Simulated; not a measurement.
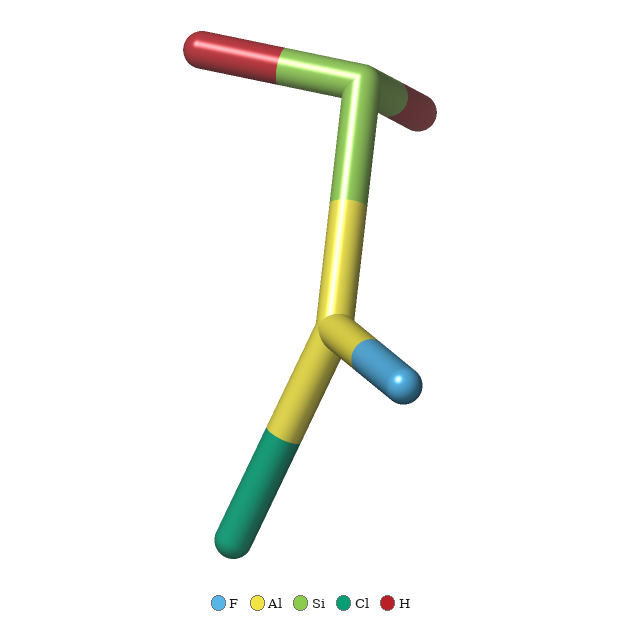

The structure as it stands in the input.

Input file:

```yaml
crystal:
  periodic: [false, false, false]
  atoms:
    - {symbol: F, position_ang: [-0.112590, -2.454790, 0.432300]}
    - {symbol: Al, position_ang: [-0.327130, -0.832270, -0.081740]}
    - {symbol: Si, position_ang: [1.087770, 0.900490, 0.641850]}
    - {symbol: Cl, position_ang: [-2.092620, -1.120560, -1.355780]}
    - {symbol: H, position_ang: [1.400380, 1.569980, -0.695880]}
    - {symbol: H, position_ang: [0.044190, 1.937140, 1.059250]}
basis:
  gaussian: {orbitals: def2-TZVPD}
total_charge: -1
hamiltonian: {xc: pbe0, dispersion: d4}
relax: {f_tol: 0.005, max_steps: 200}
```

Command:

```sh
dft run in.yaml --threads 2 --pin off --events-out ev --progress --plain --max-ram 4352MiB
```

Output (its end):

```
mean field -29740.71570918 eV, -1092.9511433312 hartree, gradient 1.5e-5 eV, S^2 0.000000; 1 other end points of the search recorded, 0 dependent functions left out
the calculation of the forces begins
reference -29740.71575426 eV, -1092.9511449879 hartree; 28, 28 occupied and 162, 162 virtual orbitals, 1197 factors
Total energy: -29740.85819856 eV, -1092.9563797194 hartree
Atom 0 at     0.303878    -2.293964    -0.420858 Å, force     0.000551     0.001912     0.000680 eV/Å
Atom 1 at    -0.359167    -0.779341    -0.098042 Å, force    -0.000113    -0.003171    -0.001264 eV/Å
Atom 2 at     0.701336     1.098373     0.941622 Å, force    -0.000297     0.000318    -0.000108 eV/Å
Atom 3 at    -2.497475    -1.035623    -0.480510 Å, force     0.000143     0.001264     0.000487 eV/Å
Atom 4 at     1.919884     0.948609     0.023820 Å, force    -0.000315    -0.000349     0.000035 eV/Å
Atom 5 at    -0.068457     2.061936     0.033967 Å, force     0.000031     0.000025     0.000172 eV/Å
Dipole moment:    -0.439829    -0.517360    -0.316607 e Å
```

Cost: a run of the PBE0-D4/def2-TZVPD relaxation behind this (6 atoms in its input) took 2 min of wall time on 2 threads of Arm Neoverse V2. The host was shared with other jobs. The program was a development build.
